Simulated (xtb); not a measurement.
# GFN2-xTB run of C3H6FSi (SMILES C=[C]C[SiH2]F)

We compute a structure relaxation of C3H6FSi. 

The results are computed with xtb 6.7.1.

6 further runs of the same task are left out: 6 set aside as unsound or not needed.

### 1 The system as given

C3H6FSi has 11 atoms, charge 0, and is taken as a doublet. SMILES: `C=[C]C[SiH2]F`. All atoms were displaced at random from a relaxed shape. The run starts from this shape.

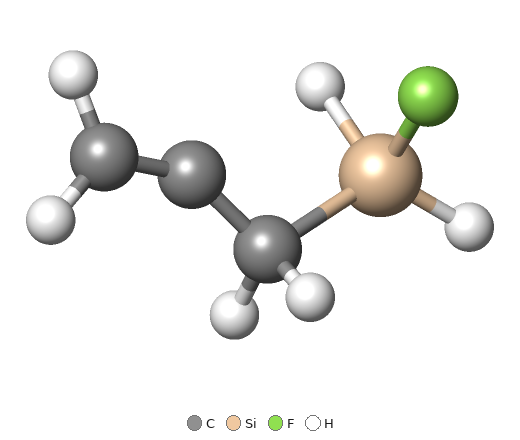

Viewed from a chosen angle; carbon grey, silicon light orange, fluorine green, hydrogen white.

### 2 A geometry optimisation at GFN2-xTB

input.inp

```
$chrg 0
$spin 1
$end
```

struc.xyz

```xyz
11

C     -0.07192000     1.37938000     1.73396000
C      0.00379000     0.61157000     0.66308000
C     -0.68756000    -0.10844000    -0.25873000
Si     0.53787000    -1.12280000    -1.31367000
F      1.18716000    -2.04595000    -0.21317000
H      0.84106000     1.69001000     2.19270000
H     -0.97472000     1.87190000     2.12460000
H     -1.26360000     0.54174000    -1.07118000
H     -1.40645000    -0.80756000     0.05049000
H      1.76550000    -0.17327000    -1.58201000
H      0.16434000    -1.95005000    -2.34262000
```

Command:

```bash
$ xtb struc.xyz --gfn 2 -o extreme -I input.inp > out.txt 2> xtb.err
```

The program printed:

```text
* xtb version 6.7.1
[...]
          :  # basis functions                  32          :
[...]
          :  # electrons                        29          :
[...]
          :  Hamiltonian                  GFN2-xTB          :
[...]
          :  net charge                          0          :
          :  unpaired electrons                  1          :
[...]
   *** convergence criteria satisfied after 13 iterations ***
[...]
   *** GEOMETRY OPTIMIZATION CONVERGED AFTER 34 ITERATIONS ***
[...]
   *** convergence criteria satisfied after 3 iterations ***
[...]
         ::                     SUMMARY                     ::
         :::::::::::::::::::::::::::::::::::::::::::::::::::::
         :: total energy             -15.879695611347 Eh    ::
         :: gradient norm              0.000028845584 Eh/a0 ::
         :: HOMO-LUMO gap              2.829204039500 eV    ::
         ::.................................................::
         :: SCC energy               -16.074741520322 Eh    ::
         :: -> isotropic ES            0.028344446284 Eh    ::
         :: -> anisotropic ES          0.002459183564 Eh    ::
         :: -> anisotropic XC          0.006491315064 Eh    ::
         :: -> dispersion             -0.005914802545 Eh    ::
         :: repulsion energy           0.195045908975 Eh    ::
         :: add. restraining           0.000000000000 Eh    ::
         :: total charge              -0.000000000000 e     ::
         :::::::::::::::::::::::::::::::::::::::::::::::::::::
[...]
        15        1.0000           -0.2923937              -7.9564 (HOMO)
        16                         -0.1884224              -5.1272 (LUMO)
[...]
     #   Z          covCN         q      C6AA      α(0)
     1   6 C        2.831    -0.096    30.405     9.036
     2   6 C        2.051    -0.067    32.795     9.250
     3   6 C        3.700    -0.129    23.160     6.882
     4  14 Si       3.509     0.539    99.267    19.261
     5   9 F        0.705    -0.274    12.039     4.097
     6   1 H        0.925     0.045     2.378     2.411
     7   1 H        0.924     0.043     2.408     2.427
     8   1 H        0.924     0.035     2.513     2.479
     9   1 H        0.924     0.045     2.380     2.412
    10   1 H        0.921    -0.068     4.558     3.339
    11   1 H        0.920    -0.074     4.720     3.398
[...]
     #   Z sym  total        # sym  WBO       # sym  WBO       # sym  WBO
 ---------------------------------------------------------------------------
     1   6 C    3.983 --     2 C    2.057     6 H    0.946     7 H    0.907
     2   6 C    3.446 --     1 C    2.057     3 C    1.139     4 Si   0.115
     3   6 C    3.987 --     2 C    1.139     8 H    0.960     9 H    0.945
                             4 Si   0.817
     4  14 Si   3.831 --     5 F    1.092    10 H    0.889    11 H    0.884
                             3 C    0.817     2 C    0.115
     5   9 F    1.188 --     4 Si   1.092
     6   1 H    0.996 --     1 C    0.946
     7   1 H    0.991 --     1 C    0.907
     8   1 H    0.999 --     3 C    0.960
     9   1 H    0.997 --     3 C    0.945
    10   1 H    0.995 --     4 Si   0.889
    11   1 H    0.994 --     4 Si   0.884
[...]
molecular dipole:
                 x           y           z       tot (Debye)
 q only:       -0.278       0.209      -0.668
   full:       -0.553       0.366      -0.510       2.126
molecular quadrupole (traceless):
[...]
          | TOTAL ENERGY              -15.879695611347 Eh   |
          | GRADIENT NORM               0.000028845584 Eh/α |
          | HOMO-LUMO GAP               2.829204039500 eV   |
           -------------------------------------------------
[...]
```

Standard error:

```text
normal termination of xtb
```

It also wrote xtbopt.xyz:

```text
11
 energy: -15.879695611347 gnorm: 0.000028845584 xtb: 6.7.1
C           -0.06130278627551        1.36830813566203        1.72479823759319
C           -0.00428412959855        0.68586009522730        0.62816827997456
C           -0.72089094299734       -0.06625058628664       -0.37751551451515
Si           0.63829715638354       -1.08051660685350       -1.27063157828762
F            1.27931535577658       -2.05336903470762       -0.15947668183843
H            0.82230697601482        1.76249109842555        2.20786533173853
H           -0.99467979788587        1.60960428587251        2.24105728857573
H           -1.22365754421887        0.60404265079670       -1.07550572801786
H           -1.46932204251901       -0.72923268909165        0.06659982684620
H            1.72187105352544       -0.22560158806873       -1.72227930737923
H            0.10781670179471       -1.98880576097612       -2.27963015468987
```

Wall time 0.5 s (1 thread of Intel Xeon at 2.50GHz (Skylake/Cascade Lake), shared host).

Steps, from the record of the run:

| step | energy from the first frame kept (eV) |
| --- | --- |
| 0 | 0.0000 |
| 2 | -0.3891 |
| 4 | -0.6772 |
| 6 | -0.6794 |
| 8 | -0.6797 |
| 10 | -0.6798 |
| 12 | -0.6800 |
| 14 | -0.6800 |
| 16 | -0.6801 |
| 18 | -0.6802 |
| 20 | -0.6803 |
| 22 | -0.6803 |
| 24 | -0.6803 |
| 26 | -0.6804 |
| 28 | -0.6804 |
| 30 | -0.6804 |
| 32 | -0.6804 |
| 33 | -0.6804 |

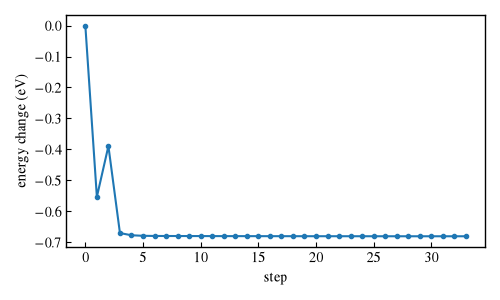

Energy along the run.

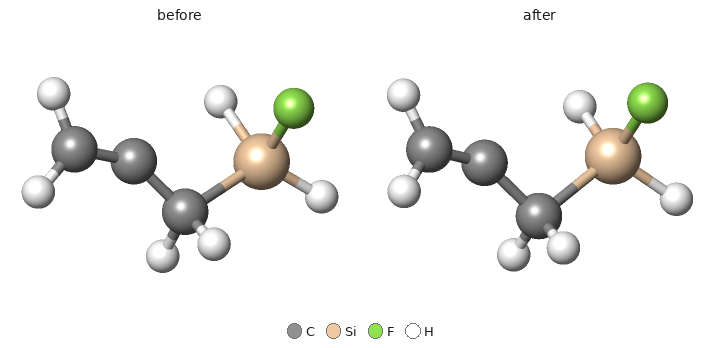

Before and after, at one scale.

After the run. Bond lengths: C1–C2 1.293 Å, C2–C3 1.446 Å, C3–Si4 1.917 Å, Si4–F5 1.610 Å, C1–H6 1.081 Å, C1–H7 1.094 Å, C3–H8 1.091 Å, C3–H9 1.094 Å, Si4–H10 1.452 Å, Si4–H11 1.458 Å. Some angles: C1–C2–C3 147.4°, C2–C3–Si4 104.4°, C3–Si4–F5 106.3°, C2–C1–H6 122.4°, C2–C1–H7 123.7°, C2–C3–H8 110.7°, C2–C3–H9 111.8°, Si4–C3–H8 110.7°, Si4–C3–H9 110.7°, C3–Si4–H10 111.3°.

### 3 Results

Level: GFN2-xTB.

| quantity | value |
| --- | --- |
| total energy at the end | -15.87970 Eh |
| dipole moment | 2.13 D |
| HOMO energy (partly filled) | -7.96 eV |
| LUMO energy | -5.13 eV |
| dispersion energy | -15.53 kJ/mol |
| mean polarisability (D4 model) | 65.0 bohr³ |

In words: At the final geometry: Bond lengths: C1–C2 1.293 Å, C2–C3 1.446 Å, C3–Si4 1.917 Å, Si4–F5 1.610 Å, C1–H6 1.081 Å, C1–H7 1.094 Å, C3–H8 1.091 Å, C3–H9 1.094 Å, Si4–H10 1.452 Å, Si4–H11 1.458 Å. Some angles: C1–C2–C3 147.4°, C2–C3–Si4 104.4°, C3–Si4–F5 106.3°, C2–C1–H6 122.4°, C2–C1–H7 123.7°, C2–C3–H8 110.7°, C2–C3–H9 111.8°, Si4–C3–H8 110.7°, Si4–C3–H9 110.7°, C3–Si4–H10 111.3°. The optimisation took 34 steps and changed the energy by -0.680 eV. Mulliken charges run from -0.27 on F5 to +0.54 on Si4.
